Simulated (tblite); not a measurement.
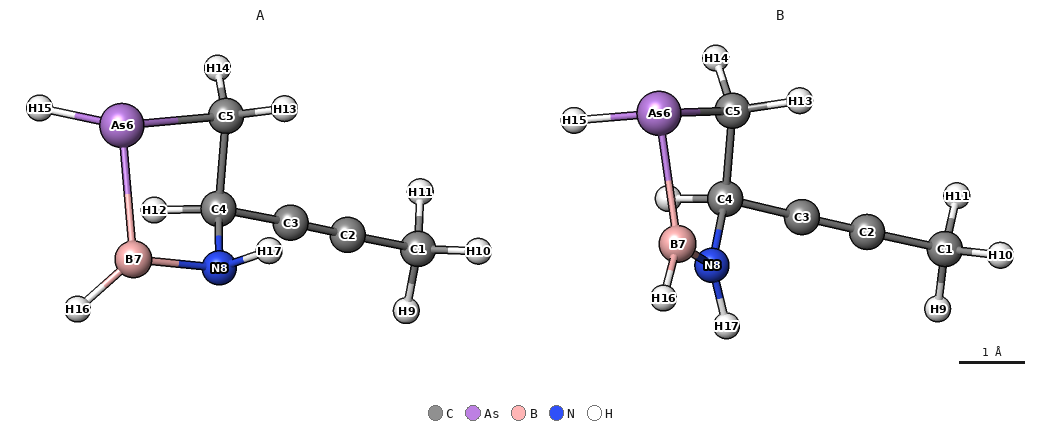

Two geometries of C₅H₉AsBN, drawn at one scale. One is the start of a relaxation, the other its converged end. Style: ball-and-stick. Shown from a free direction.

Level of theory: GFN2-xTB geometry optimisation, gas phase in tblite 0.8.0. 

Which one is relaxed?

Answer. Structure B is the relaxed one. The atom that moves furthest after the best rigid fit is H17 (2.00 Å). By element the largest moves are H 2.00 Å, N 0.53 Å, B 0.46 Å, As 0.45 Å, C 0.36 Å. Among the contacts that change: B7–N8 1.538 → 1.374 Å, As6–H15 1.592 → 1.524 Å, N8–H17 1.064 → 1.010 Å, C4–N8 1.413 → 1.461 Å. Among the angles between lasting bonds that change: B7–N8–H17 106.1° → 125.6°, B7–As6–H15 104.8° → 91.5°, C4–C5–As6 95.6° → 108.5°. Among other motions, torsion angles change about C4–C5 by about 25°. The energy falls by 210.4 kJ/mol in 86 geometry steps.

The GFN2-xTB geometry optimisation behind this (17 atoms in its input) took 0.51 s (wall time) on one thread of Arm Neoverse V2, with a peak memory of 0.18 GiB. The host was shared with other jobs.
